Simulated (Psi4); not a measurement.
# Run report: NaI (charge +1), energy and gradient calculation

System: NaI (Sodium Iodide), charge +1, multiplicity 2.
Method: BLYP/def2-TZVP, UKS (Psi4 1.11).

The run did not end well. The geometry is that of the parent species in another charge or spin state. The geometry comes from this level: PBE0-D4/def2-TZVP.

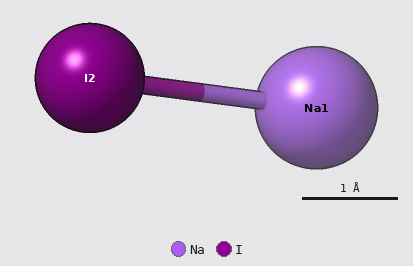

The input geometry (ball-and-stick view, seen at a tilt; atoms are numbered from 1 in the order of the input). Sticks mark near contacts.

### Input (run.py)
```python
import psi4

psi4.set_memory('2200 MB')
psi4.set_num_threads(1)
psi4.set_output_file('ina.out', False)

m = psi4.geometry("""
1 2
Na     0.000000     0.000000     0.044310
I      0.000000     0.000000     2.758810
symmetry c1
""")

psi4.set_options({
    'basis': 'def2-TZVP',
    'reference': 'uks',
    'puream': True,
    'e_convergence': 1e-09,
    'd_convergence': 1e-08,
    'scf_type': 'pk',
    'dft_radial_points': 99,
    'dft_spherical_points': 590,
    'maxiter': 100,
})

e, wfn = psi4.gradient('blyp', molecule=m, return_wfn=True)
psi4.oeprop(wfn, 'DIPOLE', 'QUADRUPOLE', 'MULLIKEN_CHARGES')
print('gradient / Eh bohr^-1')
print(e.np.round(6))
print(f'energy = {wfn.energy():.10f} Eh')
```

Hardware: 1 thread of Intel Xeon @ 2.50GHz (Skylake/Cascade Lake), 189 GiB of memory available, shared host.

Launch command:
```bash
python run.py
```

### The program's output
```
Psi4 1.11 release

gradient() will perform analytic gradient computation.

   => Loading Basis Set <=

    Name: DEF2-TZVP
    Role: ORBITAL
    Keyword: BASIS

    !!!  WARNING: ECP capability is in beta. Please check occupations closely.  !!!

         ---------------------------------------------------------
                                   SCF
                              UKS Reference
                        1 Threads,   2098 MiB Core
         ---------------------------------------------------------

  ==> Geometry <==

    Molecular point group: c1
    Full point group: C_inf_v

    Geometry (in Angstrom), charge = 1, multiplicity = 2:

       Center              X                  Y                   Z               Mass
    ------------   -----------------  -----------------  -----------------  -----------------
         NA           0.000000000000     0.000000000000    -2.298168270216    22.989769282000
         I            0.000000000000     0.000000000000     0.416331729784   126.904471900000

  Running in c1 symmetry.

  Rotational constants: A = ************  B =      0.11754  C =      0.11754 [cm^-1]
  Rotational constants: A = ************  B =   3523.79728  C =   3523.79728 [MHz]
  Nuclear repulsion =   53.609774519893172

  Charge       = 1
  Multiplicity = 2
  Electrons    = 35
  Nalpha       = 18
  Nbeta        = 17

  ==> Algorithm <==

  SCF Algorithm Type is PK.
  DIIS enabled.
  MOM disabled.
  Fractional occupation disabled.
  Guess Type is SAD.
  Energy threshold   = 1.00e-09
  Density threshold  = 1.00e-08
  Integral threshold = 1.00e-12

  ==> Primary Basis <==

  Basis Set: DEF2-TZVP
    Blend: DEF2-TZVP
    Number of shells: 28
    Number of basis functions: 82
    Number of Cartesian functions: 94
    Spherical Harmonics?: true
    Max angular momentum: 3

  Core potential: DEF2-TZVP
    Number of shells: 4
    Number of ECP primitives: 29
    Number of ECP core electrons: 28
    Max angular momentum: 3

  ==> DFT Potential <==

   => LibXC <=

    Version 7.1.2

   => Composite Functional: BLYP <=

    BLYP GGA Exchange-Correlation Functional

    Deriv               =              1
    GGA                 =           TRUE
    Meta                =          FALSE

    Exchange Hybrid     =          FALSE
    MP2 Hybrid          =          FALSE

   => Exchange Functionals <=

    1.0000     XC_GGA_X_B88

   => Correlation Functionals <=

    1.0000     XC_GGA_C_LYP

   => LibXC Density Thresholds  <==

    XC_GGA_C_LYP:  1.00E-14
    XC_GGA_X_B88:  1.00E-15

   => Molecular Quadrature <=

    Radial Scheme          =       TREUTLER
    Pruning Scheme         =           NONE
    Nuclear Scheme         =       TREUTLER

    Blocking Scheme        =         OCTREE
    BS radius alpha        =              1
    Pruning alpha          =              1
    Radial Points          =             99
    Spherical Points       =            590
    Total Points           =         111372
    Total Blocks           =           1016
    Max Points             =            256
    Max Functions          =             81
    Weights Tolerance      =       1.00E-15

  ==> Integral Setup <==

  Using in-core PK algorithm.
   Calculation information:
      Number of atoms:                   2
      Number of AO shells:              28
      Number of primitives:             56
      Number of atomic orbitals:        94
      Number of basis functions:        82

      Integral cutoff                 1.00e-12
      Number of threads:                 1

  Performing in-core PK
  Using 11583812 doubles for integral storage.
  We computed 74822 shell quartets total.
  Whereas there are 82621 unique shell quartets.

  ==> DiskJK: Disk-Based J/K Matrices <==

    J tasked:                  Yes
    K tasked:                   No
    wK tasked:                  No
    Memory [MiB]:             1385
    Schwarz Cutoff:          1E-12

  Cached 100.0% of DFT collocation blocks in 0.184 [GiB].

  Minimum eigenvalue in the overlap matrix is 4.7688243596E-03.
  Reciprocal condition number of the overlap matrix is 1.2004673680E-03.
    Using symmetric orthogonalization.

  ==> Pre-Iterations <==

  SCF Guess: Superposition of Atomic Densities via on-the-fly atomic UHF (no occupation information).

   -------------------------
    Irrep   Nso     Nmo
   -------------------------
     A         82      82
   -------------------------
    Total      82      82
   -------------------------

  ==> Iterations <==

                        Total Energy        Delta E     RMS |[F,P]|

   @UKS iter SAD:  -457.59872302496956   -4.57599e+02   0.00000e+00
   @UKS iter   1:  -459.49423191795836   -1.89551e+00   9.39754e-03 ADIIS/DIIS
   @UKS iter   2:  -459.43447228722965    5.97596e-02   1.06361e-02 ADIIS/DIIS
   @UKS iter   3:  -459.71824022996623   -2.83768e-01   8.96912e-04 ADIIS/DIIS
   @UKS iter   4:  -459.71215704772584    6.08318e-03   1.60240e-03 ADIIS/DIIS
   @UKS iter   5:  -459.72009157394808   -7.93453e-03   5.79408e-04 ADIIS/DIIS
   @UKS iter   6:  -459.71696600396666    3.12557e-03   1.04049e-03 ADIIS/DIIS
   @UKS iter   7:  -459.71783736961032   -8.71366e-04   9.31108e-04 ADIIS/DIIS
   @UKS iter   8:  -459.71835158006843   -5.14210e-04   8.60450e-04 ADIIS/DIIS
   @UKS iter   9:  -459.71804127970131    3.10300e-04   9.05020e-04 ADIIS/DIIS
[... 81 lines of further cycles ...]
   @UKS iter  91:  -459.71802198161919   -9.66484e-03   9.07177e-04 ADIIS/DIIS
   @UKS iter  92:  -459.71462931328091    3.39267e-03   1.28709e-03 ADIIS/DIIS
   @UKS iter  93:  -459.71297851935265    1.65079e-03   1.43594e-03 ADIIS/DIIS
   @UKS iter  94:  -459.71654509819439   -3.56658e-03   1.08867e-03 ADIIS/DIIS
   @UKS iter  95:  -459.69789375293584    1.86513e-02   2.40045e-03 ADIIS/DIIS
   @UKS iter  96:  -459.70222764819164   -4.33390e-03   2.16768e-03 ADIIS/DIIS
   @UKS iter  97:  -459.70035457363258    1.87307e-03   2.27103e-03 ADIIS/DIIS
   @UKS iter  98:  -459.70220444292175   -1.84987e-03   2.16891e-03 ADIIS/DIIS
   @UKS iter  99:  -459.70707978479987   -4.87534e-03   1.87325e-03 ADIIS/DIIS
   @UKS iter 100:  -459.70735363243148   -2.73848e-04   1.85537e-03 ADIIS/DIIS

PsiException: Could not converge SCF iterations in 100 iterations.

  Failed to converge.
```

### Standard output
```
psi4.driver.p4util.exceptions.SCFConvergenceError: Could not converge SCF iterations in 100 iterations.
```

### What the run reported

```json
{"quantity": "outcome", "value": "not converged"}
{"quantity": "wall time", "value": "88 s"}
{"quantity": "peak memory", "value": "0.5 GiB"}
```

### What went wrong

The run did not converge: “psi4.driver.p4util.exceptions.SCFConvergenceError: Could not converge SCF iterations in 100 iterations.” Its last values are not results.
